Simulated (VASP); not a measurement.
# Initial- and final-state core-level shifts of Zr3Ta7, part 3 of 4

Aim: how the core levels of Zr3Ta7 differ from atom to atom, with and without the screening of the hole.

VASP 6.6.1, plane waves and PAW; the level of theory is named at each step.

So far. Step 2 (Relaxation): The forces on the free atoms are under 0.05 eV/Å.

### Step 4. Core hole, atom Ta7, shell 4f

This step: final-state core hole with the electron kept at the Fermi level, PBE; plane waves and PAW (Ta_pv, Zr_sv, Ta_pv) (VASP 6.6.1).

System of this step: Zr3Ta7. The cell holds 20 atoms: 14 Ta and 6 Zr. Its edges and angles: a = 6.620 Å, b = 6.620 Å, c = 20.620 Å, α = 90.0°, β = 90.0°, γ = 90.0°. It derives from Ta. Zr replaces host atoms (three quarters in the top layer, both faces). Vacuum lies along c.

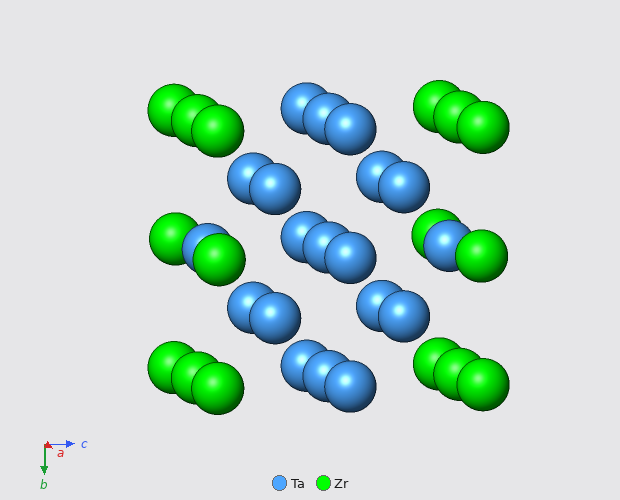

The cell of this step (tantalum blue, zirconium green). Some periodic images of atoms are drawn too.

A core electron of Ta7 (4f) is moved to the Fermi level; this atom comes first in POSCAR as a species of its own.

File INCAR:

```
SYSTEM = Zr3Ta7
PREC = Normal
ENCUT = 330
EDIFF = 1E-05
NELM = 120
ISMEAR = 0
SIGMA = 0.1
LREAL = Auto
ALGO = Fast
GGA = PE
NBANDS = 140
LWAVE = .FALSE.
LCHARG = .FALSE.
NCORE = 8
ICORELEVEL = 2
CLNT = 1
CLN = 4
CLL = 3
CLZ = 1
ISIF = 0
```

File POSCAR:

```
Zr3Ta7
1.0
    6.6200000000      0.0000000000      0.0000000000
    0.0000000000      6.6200000000      0.0000000000
    0.0000000000      0.0000000000     20.6200000000
Ta Zr Ta
1 6 13
Direct
    0.5000000000      0.5000000000      0.6523600963
    0.0000000000      0.0000000000      0.6674210646
    0.5000000000      0.0000000000      0.6655156076
    0.0000000000      0.5000000000      0.6655156076
    0.0000000000      0.0000000000      0.3325789354
    0.5000000000      0.0000000000      0.3344843924
    0.0000000000      0.5000000000      0.3344843924
    0.2489894226      0.2489894226      0.5812926591
    0.7510105774      0.2489894226      0.5812926591
    0.2489894226      0.7510105774      0.5812926591
    0.7510105774      0.7510105774      0.5812926591
    0.0000000000      0.0000000000      0.5000000000
    0.5000000000      0.0000000000      0.5000000000
    0.0000000000      0.5000000000      0.5000000000
    0.5000000000      0.5000000000      0.5000000000
    0.2489894226      0.2489894226      0.4187073409
    0.7510105774      0.2489894226      0.4187073409
    0.2489894226      0.7510105774      0.4187073409
    0.7510105774      0.7510105774      0.4187073409
    0.5000000000      0.5000000000      0.3476399037
```

File KPOINTS:

```
Automatic mesh
0
Gamma
3 3 1
0 0 0
```

The projector-augmented-wave data sets are Ta_pv, Zr_sv and Ta_pv (PBE family, release 64).

Started as:

```console
mpirun -np 8 vasp_std
```

What it wrote:

```text
[banner, memory and clock lines left out]
running    8 mpi-ranks, on    1 nodes
 distrk:  each k-point on    8 cores,    1 groups
 distr:  one band on    8 cores,    1 groups

 POSCAR found type information on POSCAR TaZrTa
 POSCAR found :  3 types and      20 ions
 [... a notice as in an earlier step ...]

 LDA part: xc-table for (Slater+PW92), standard interpolation
 POSCAR, INCAR and KPOINTS ok, starting setup
 FFT: planning ... GRIDC
 FFT: planning ... GRID_SOFT
 FFT: planning ... GRID
 WAVECAR not read
 entering main loop
       N       E                     dE             d eps       ncg     rms          rms(c)
DAV:   1     0.157489498477E+04    0.15749E+04   -0.10458E+05  1056   0.106E+03
DAV:   2    -0.249643572757E+03   -0.18245E+04   -0.17774E+04   960   0.359E+02
DAV:   3    -0.369395113814E+03   -0.11975E+03   -0.11523E+03  1168   0.727E+01
DAV:   4    -0.382465985029E+03   -0.13071E+02   -0.12935E+02  1536   0.186E+01
DAV:   5    -0.384057990408E+03   -0.15920E+01   -0.15903E+01  1192   0.464E+00    0.547E+01
RMM:   6    -0.375953472054E+03    0.81045E+01   -0.14218E+02  1232   0.163E+01    0.281E+01
RMM:   7    -0.413594644596E+03   -0.37641E+02   -0.76153E+01  1103   0.139E+01    0.302E+01
RMM:   8    -0.374105696596E+03    0.39489E+02   -0.33160E+01  1094   0.864E+00    0.178E+01
RMM:   9    -0.359207836497E+03    0.14898E+02   -0.12416E+01  1114   0.619E+00    0.638E+00
RMM:  10    -0.359138822581E+03    0.69014E-01   -0.84300E+00  1315   0.338E+00    0.317E+00
RMM:  11    -0.359096533610E+03    0.42289E-01   -0.20681E+00  1325   0.182E+00    0.226E+00
RMM:  12    -0.359090358857E+03    0.61748E-02   -0.52190E-01  1299   0.113E+00    0.116E+00
RMM:  13    -0.359109956062E+03   -0.19597E-01   -0.26352E-01  1321   0.728E-01    0.625E-01
RMM:  14    -0.359121911978E+03   -0.11956E-01   -0.13230E-01  1322   0.523E-01    0.382E-01
RMM:  15    -0.359123129508E+03   -0.12175E-02   -0.44653E-02  1366   0.330E-01    0.175E-01
RMM:  16    -0.359125258924E+03   -0.21294E-02   -0.21690E-02  1466   0.204E-01    0.120E-01
RMM:  17    -0.359126111765E+03   -0.85284E-03   -0.94520E-03  1453   0.147E-01    0.667E-02
RMM:  18    -0.359126452993E+03   -0.34123E-03   -0.48295E-03  1534   0.101E-01    0.433E-02
RMM:  19    -0.359126611702E+03   -0.15871E-03   -0.25285E-03  1501   0.757E-02    0.278E-02
RMM:  20    -0.359126635170E+03   -0.23468E-04   -0.14153E-03  1459   0.586E-02    0.192E-02
RMM:  21    -0.359126834673E+03   -0.19950E-03   -0.81878E-04  1418   0.473E-02    0.118E-02
WARNING in EDDRMM: call to ZHEGV failed, returncode =   8  4    102
RMM:  22    -0.359127081681E+03   -0.24701E-03   -0.49148E-04  1325   0.378E-02    0.826E-03
RMM:  23    -0.359127302924E+03   -0.22124E-03   -0.29415E-04  1270   0.320E-02    0.574E-03
RMM:  24    -0.359127475137E+03   -0.17221E-03   -0.18077E-04  1121   0.270E-02    0.383E-03
RMM:  25    -0.359127586578E+03   -0.11144E-03   -0.11791E-04  1089   0.239E-02    0.294E-03
RMM:  26    -0.359127631227E+03   -0.44648E-04   -0.77707E-05   999   0.213E-02    0.257E-03
RMM:  27    -0.359127648721E+03   -0.17494E-04   -0.48981E-05   979   0.193E-02    0.178E-03
RMM:  28    -0.359127657833E+03   -0.91120E-05   -0.34557E-05   925   0.179E-02
   1 F= -.35912766E+03 E0= -.35907310E+03  d E =-.109118E+00
```

Run time: 68 s. Hardware: 8 MPI ranks of AMD EPYC 7R43, shared host; peak memory 0.88 GiB.

Parts of OUTCAR (step 4):

```text
 Subroutine GETGRP returns: Found  8 space group operations
 (whereof  8 operations were pure point group operations)

The static configuration has the point symmetry C_4v.

 Found      3 irreducible k-points:

   NELECT =     227.0000    total number of electrons

 the core state eigenenergies are
   1-  1s -67363.8941  2s -11590.0236  2p -10157.1464  3s  -2671.1780  3p  -2245.1673
       3d  -1749.1109  4s   -554.1865  4p   -413.5328  4d   -233.8345  4f    -33.9826
       5s    -72.0324
   2-  1s -17815.4834  2s  -2462.6299  2p  -2195.1460  3s   -397.8949  3p   -310.7783
       3d   -167.8770
   3-  1s -17815.6409  2s  -2462.8004  2p  -2195.3155  3s   -398.0580  3p   -310.9414
       3d   -168.0413
   4-  1s -17815.6409  2s  -2462.8004  2p  -2195.3155  3s   -398.0580  3p   -310.9414
       3d   -168.0413
   5-  1s -17815.4738  2s  -2462.6263  2p  -2195.1419  3s   -397.8918  3p   -310.7752
       3d   -167.8742
   6-  1s -17815.4937  2s  -2462.6552  2p  -2195.1700  3s   -397.9183  3p   -310.8017
       3d   -167.9015
   7-  1s -17815.4937  2s  -2462.6552  2p  -2195.1700  3s   -397.9183  3p   -310.8017
       3d   -167.9015
   8-  1s -67336.3539  2s -11562.0956  2p -10129.2744  3s  -2643.6265  3p  -2217.6689
       3d  -1721.4016  4s   -533.6863  4p   -394.0038  4d   -215.3946  4f    -18.0302
       5s    -66.2244
   9-  1s -67336.3539  2s -11562.0956  2p -10129.2744  3s  -2643.6265  3p  -2217.6689
       3d  -1721.4016  4s   -533.6863  4p   -394.0038  4d   -215.3946  4f    -18.0302
       5s    -66.2244
  10-  1s -67336.3539  2s -11562.0956  2p -10129.2744  3s  -2643.6265  3p  -2217.6689
       3d  -1721.4016  4s   -533.6863  4p   -394.0038  4d   -215.3946  4f    -18.0302
       5s    -66.2244
  11-  1s -67336.3539  2s -11562.0956  2p -10129.2744  3s  -2643.6265  3p  -2217.6689
       3d  -1721.4016  4s   -533.6863  4p   -394.0038  4d   -215.3946  4f    -18.0302
       5s    -66.2244
  12-  1s -67336.2006  2s -11561.9419  2p -10129.1206  3s  -2643.4742  3p  -2217.5165
       3d  -1721.2490  4s   -533.5356  4p   -393.8532  4d   -215.2441  4f    -17.8808
       5s    -66.0796
  13-  1s -67336.1797  2s -11561.9212  2p -10129.0999  3s  -2643.4529  3p  -2217.4953
       3d  -1721.2279  4s   -533.5133  4p   -393.8309  4d   -215.2216  4f    -17.8580
       5s    -66.0551
  14-  1s -67336.1797  2s -11561.9212  2p -10129.0999  3s  -2643.4529  3p  -2217.4953
       3d  -1721.2279  4s   -533.5133  4p   -393.8309  4d   -215.2216  4f    -17.8580
       5s    -66.0551
  15-  1s -67336.3742  2s -11562.1227  2p -10129.3010  3s  -2643.6539  3p  -2217.6962
       3d  -1721.4294  4s   -533.7131  4p   -394.0306  4d   -215.4215  4f    -18.0568
       5s    -66.2491
[...]
3d  -1721.9350  4s   -534.1966  4p   -394.5116  4d   -215.8985  4f    -18.5220
       5s    -66.6730

 E-fermi :   1.0723

 k-point     1 :       0.0000    0.0000    0.0000
  band No.  band energies     occupation
    ...
    105       0.8241      1.99955
    106       0.8241      1.99955
    107       0.9346      1.94841
    108       0.9475      1.92247
    109       0.9475      1.92247
    110       1.1720      0.15829
    111       1.2133      0.04606
    112       1.2473      0.01329
    113       1.4049      0.00000
    114       1.4049      0.00000
    ...

 k-point     2 :       0.3333    0.0000    0.0000
  band No.  band energies     occupation
    ...
    108       0.8777      1.99406
    109       0.9108      1.97762
    110       0.9497      1.91700
    111       1.0630      1.10431
    112       1.0854      0.85241
    113       1.1313      0.40403
    114       1.1584      0.22305
    115       1.3223      0.00041
    116       1.3697      0.00003
    117       1.3738      0.00002
    ...

 POSITION                                       TOTAL-FORCE (eV/Angst)
 -----------------------------------------------------------------------------------
      3.31000      3.31000     13.45167        -0.000000      0.000000     -1.566894
      0.00000      0.00000     13.76222        -0.000000      0.000000      0.012970
      3.31000      0.00000     13.72293        -0.000000      0.000000      0.020245
      0.00000      3.31000     13.72293        -0.000000      0.000000      0.020245
      0.00000      0.00000      6.85778        -0.000000      0.000000     -0.017762
      3.31000      0.00000      6.89707        -0.000000      0.000000     -0.014066
      0.00000      3.31000      6.89707        -0.000000      0.000000     -0.014066
      1.64831      1.64831     11.98625         0.369641      0.369641      0.312155
      4.97169      1.64831     11.98625        -0.369641      0.369641      0.312155
      1.64831      4.97169     11.98625         0.369641     -0.369641      0.312155
      4.97169      4.97169     11.98625        -0.369641     -0.369641      0.312155
      0.00000      0.00000     10.31000        -0.000000      0.000000      0.037098
      3.31000      0.00000     10.31000        -0.000000      0.000000      0.129754
      0.00000      3.31000     10.31000        -0.000000      0.000000      0.129754
      3.31000      3.31000     10.31000        -0.000000      0.000000     -0.143214
      1.64831      1.64831      8.63375         0.084779      0.084779     -0.005854
      4.97169      1.64831      8.63375        -0.084779      0.084779     -0.005854
      1.64831      4.97169      8.63375         0.084779     -0.084779     -0.005854
      4.97169      4.97169      8.63375        -0.084779     -0.084779     -0.005854
      3.31000      3.31000      7.16833        -0.000000      0.000000      0.180731
 -----------------------------------------------------------------------------------
    total drift:                                0.000000      0.000000      0.005371

  FREE ENERGIE OF THE ION-ELECTRON SYSTEM (eV)
  ---------------------------------------------------
  free  energy   TOTEN  =      -359.1276578331 eV

  energy  without entropy=     -359.0185396419  energy(sigma->0) =     -359.07309874

[... 6 parts as in an earlier step ...]

[... 2 further parts left out ...]
```

This run has no spin polarisation.

This step gave:

```yaml
free_energy_toten: -359.1277 eV
energy_at_zero_smearing: -359.0731 eV
fermi_energy: 1.072 eV
```

This is the reference for holes on Ta.

### Step 5. Core hole, atom Ta8, shell 4f

The same hole on the next atom.

INCAR is that of step 4.

POSCAR, as its differences from that of step 4:

```diff
@@ -8,3 +8,3 @@
 Direct
-    0.5000000000      0.5000000000      0.6523600963
+    0.2489894226      0.2489894226      0.5812926591
     0.0000000000      0.0000000000      0.6674210646
@@ -15,3 +15,3 @@
     0.0000000000      0.5000000000      0.3344843924
-    0.2489894226      0.2489894226      0.5812926591
+    0.5000000000      0.5000000000      0.6523600963
     0.7510105774      0.2489894226      0.5812926591
```

KPOINTS is that of step 4.

Started as:

```console
mpirun -np 8 vasp_std
```

What it wrote:

```text
[... set-up lines as in an earlier step ...]
 entering main loop
       N       E                     dE             d eps       ncg     rms          rms(c)
DAV:   1     0.158317171062E+04    0.15832E+04   -0.10440E+05  1416   0.106E+03
DAV:   2    -0.252216311188E+03   -0.18354E+04   -0.17872E+04  1272   0.359E+02
DAV:   3    -0.373422450791E+03   -0.12121E+03   -0.11736E+03  1552   0.731E+01
DAV:   4    -0.386448171070E+03   -0.13026E+02   -0.12901E+02  2056   0.187E+01
[...]
RMM:  20    -0.359529196186E+03   -0.70605E-04   -0.15592E-03  1906   0.599E-02    0.189E-02
RMM:  21    -0.359529254970E+03   -0.58785E-04   -0.91093E-04  1884   0.488E-02    0.134E-02
RMM:  22    -0.359529497436E+03   -0.24247E-03   -0.54037E-04  1747   0.377E-02    0.879E-03
WARNING in EDDRMM: call to ZHEGV failed, returncode =   8  4    119
RMM:  23    -0.359529664920E+03   -0.16748E-03   -0.31795E-04  1694   0.315E-02    0.593E-03
RMM:  24    -0.359529859128E+03   -0.19421E-03   -0.20377E-04  1581   0.264E-02    0.342E-03
RMM:  25    -0.359529979051E+03   -0.11992E-03   -0.12447E-04  1441   0.227E-02    0.332E-03
RMM:  26    -0.359530030530E+03   -0.51479E-04   -0.86377E-05  1409   0.202E-02    0.278E-03
RMM:  27    -0.359530048001E+03   -0.17471E-04   -0.55053E-05  1297   0.179E-02    0.276E-03
RMM:  28    -0.359530053510E+03   -0.55093E-05   -0.37415E-05  1161   0.164E-02
   1 F= -.35953005E+03 E0= -.35947267E+03  d E =-.114774E+00
```

The job ended after 88 s (8 MPI ranks; peak memory 0.91 GiB).

From OUTCAR (step 5):

```text
 POSITION                                       TOTAL-FORCE (eV/Angst)
 -----------------------------------------------------------------------------------
      1.64831      1.64831     11.98625         0.197796      0.197796      0.205223
      0.00000      0.00000     13.76222         0.300799      0.300799     -0.304686
      3.31000      0.00000     13.72293        -0.300154      0.294201     -0.319614
      0.00000      3.31000     13.72293         0.294201     -0.300154     -0.319614
      0.00000      0.00000      6.85778         0.025957      0.025957     -0.014087
      3.31000      0.00000      6.89707        -0.013340      0.023937     -0.013393
      0.00000      3.31000      6.89707         0.023937     -0.013340     -0.013393
      3.31000      3.31000     13.45167        -0.469141     -0.469141     -0.467302
      4.97169      1.64831     11.98625        -0.057284      0.046933     -0.032202
      1.64831      4.97169     11.98625         0.046933     -0.057284     -0.032202
      4.97169      4.97169     11.98625        -0.036876     -0.036876     -0.095490
      0.00000      0.00000     10.31000         0.257650      0.257650      0.352953
      3.31000      0.00000     10.31000        -0.262296      0.262734      0.331393
      0.00000      3.31000     10.31000         0.262734     -0.262296      0.331393
[...]
-----------------------------------------------------------------------------------
    total drift:                                0.000685      0.000685     -0.006881

  FREE ENERGIE OF THE ION-ELECTRON SYSTEM (eV)
  ---------------------------------------------------
  free  energy   TOTEN  =      -359.5300535103 eV

  energy  without entropy=     -359.4152796980  energy(sigma->0) =     -359.47266660

[... 1 part as in an earlier step ...]

[... 2 further parts left out ...]
[key lines of the parts left out:]
E-fermi :   1.0723
```

Against the hole on Ta7 the energy differs by -0.40 eV.

### Step 6. Core hole, atom Zr3, shell 3d

This step: final-state core hole with the electron kept at the Fermi level, PBE; plane waves and PAW (Zr_sv, Zr_sv, Ta_pv) (VASP 6.6.1).

System of this step: Zr3Ta7. The cell holds 20 atoms: 6 Zr and 14 Ta. Its edges and angles: a = 6.620 Å, b = 6.620 Å, c = 20.620 Å, α = 90.0°, β = 90.0°, γ = 90.0°. It derives from Ta. Zr replaces host atoms (three quarters in the top layer, both faces). Vacuum lies along c.

A core electron of Zr3 (3d) is moved to the Fermi level; this atom comes first in POSCAR as a species of its own.

INCAR, as its differences from that of step 5:

```diff
@@ -16,4 +16,4 @@
 CLNT = 1
-CLN = 4
-CLL = 3
+CLN = 3
+CLL = 2
 CLZ = 1
```

POSCAR, as its differences from that of step 5:

```diff
@@ -5,9 +5,8 @@
     0.0000000000      0.0000000000     20.6200000000
-Ta Zr Ta
-1 6 13
+Zr Zr Ta
+1 5 14
 Direct
-    0.2489894226      0.2489894226      0.5812926591
+    0.0000000000      0.5000000000      0.6655156076
     0.0000000000      0.0000000000      0.6674210646
     0.5000000000      0.0000000000      0.6655156076
-    0.0000000000      0.5000000000      0.6655156076
     0.0000000000      0.0000000000      0.3325789354
@@ -16,2 +15,3 @@
     0.5000000000      0.5000000000      0.6523600963
+    0.2489894226      0.2489894226      0.5812926591
     0.7510105774      0.2489894226      0.5812926591
```

KPOINTS is that of step 5.

Potentials, in the order of the species: Zr_sv, Zr_sv and Ta_pv (PBE family, release 64).

Started as:

```console
mpirun -np 8 vasp_std
```

What it wrote:

```text
[banner, memory and clock lines left out]
running    8 mpi-ranks, on    1 nodes
[...]
[... a notice as in an earlier step ...]

 LDA part: xc-table for (Slater+PW92), standard interpolation
 POSCAR, INCAR and KPOINTS ok, starting setup
[...]
entering main loop
       N       E                     dE             d eps       ncg     rms          rms(c)
DAV:   1     0.150511347350E+04    0.15051E+04   -0.10529E+05  1432   0.106E+03
DAV:   2    -0.280047247202E+03   -0.17852E+04   -0.17373E+04  1264   0.357E+02
DAV:   3    -0.402775229673E+03   -0.12273E+03   -0.11815E+03  1596   0.717E+01
DAV:   4    -0.416608446056E+03   -0.13833E+02   -0.13685E+02  2056   0.184E+01
[...]
RMM:  24    -0.392384483052E+03   -0.17666E-03   -0.56203E-04  1562   0.321E-02    0.462E-03
RMM:  25    -0.392384596453E+03   -0.11340E-03   -0.39646E-04  1439   0.271E-02    0.455E-03
RMM:  26    -0.392384678840E+03   -0.82387E-04   -0.29452E-04  1403   0.236E-02    0.378E-03
WARNING in EDDRMM: call to ZHEGV failed, returncode =   6  3     77
RMM:  27    -0.392384743036E+03   -0.64196E-04   -0.22377E-04  1300   0.208E-02    0.145E-03
RMM:  28    -0.392384765120E+03   -0.22085E-04   -0.16705E-04  1189   0.182E-02    0.151E-03
RMM:  29    -0.392384777828E+03   -0.12708E-04   -0.12525E-04  1113   0.161E-02    0.136E-03
RMM:  30    -0.392384787207E+03   -0.93793E-05   -0.97883E-05  1041   0.146E-02
   1 F= -.39238479E+03 E0= -.39233179E+03  d E =-.105993E+00
```

Wall time 94 s (8 MPI ranks); peak memory 0.96 GiB.

OUTCAR, selected parts (step 6):

```text
 POSITION                                       TOTAL-FORCE (eV/Angst)
 -----------------------------------------------------------------------------------
      0.00000      3.31000     13.72293        -0.000000      0.000000     -1.620254
      0.00000      0.00000     13.76222        -0.000000      0.000000      0.185980
      3.31000      0.00000     13.72293        -0.000000      0.000000      0.015068
      0.00000      0.00000      6.85778        -0.000000      0.000000     -0.043836
      3.31000      0.00000      6.89707        -0.000000      0.000000     -0.082821
      0.00000      3.31000      6.89707        -0.000000      0.000000      0.056297
      3.31000      3.31000     13.45167        -0.000000      0.000000     -0.100838
      1.64831      1.64831     11.98625        -0.138755      0.317193      0.319762
      4.97169      1.64831     11.98625         0.138755      0.317193      0.319762
      1.64831      4.97169     11.98625        -0.138755     -0.317193      0.319762
      4.97169      4.97169     11.98625         0.138755     -0.317193      0.319762
      0.00000      0.00000     10.31000        -0.000000      0.000000      0.060996
      3.31000      0.00000     10.31000        -0.000000      0.000000      0.060448
      0.00000      3.31000     10.31000        -0.000000      0.000000     -0.042401
[...]
-----------------------------------------------------------------------------------
    total drift:                                0.000000      0.000000     -0.005521

  FREE ENERGIE OF THE ION-ELECTRON SYSTEM (eV)
  ---------------------------------------------------
  free  energy   TOTEN  =      -392.3847872071 eV

  energy  without entropy=     -392.2787946739  energy(sigma->0) =     -392.33179094

[... 2 parts as in an earlier step ...]

[... 1 further part left out ...]
[key lines of the parts left out:]
E-fermi :   1.0439
```

This is the reference for holes on Zr.

[end of part 3 of 4]

[Lines on the potential files, build, host, timing and source positions are cut from VASP's logs without a mark.]

[Logs are printed without paths, hosts, clocks, repeated set-up lines and the standing remarks that a program may print on its own settings, such as how far it seeks lower states.]

[Hosts, paths, dates, database ids (printed as entryN), source tags and the programs' standing remarks are cut or masked in the printed files.]
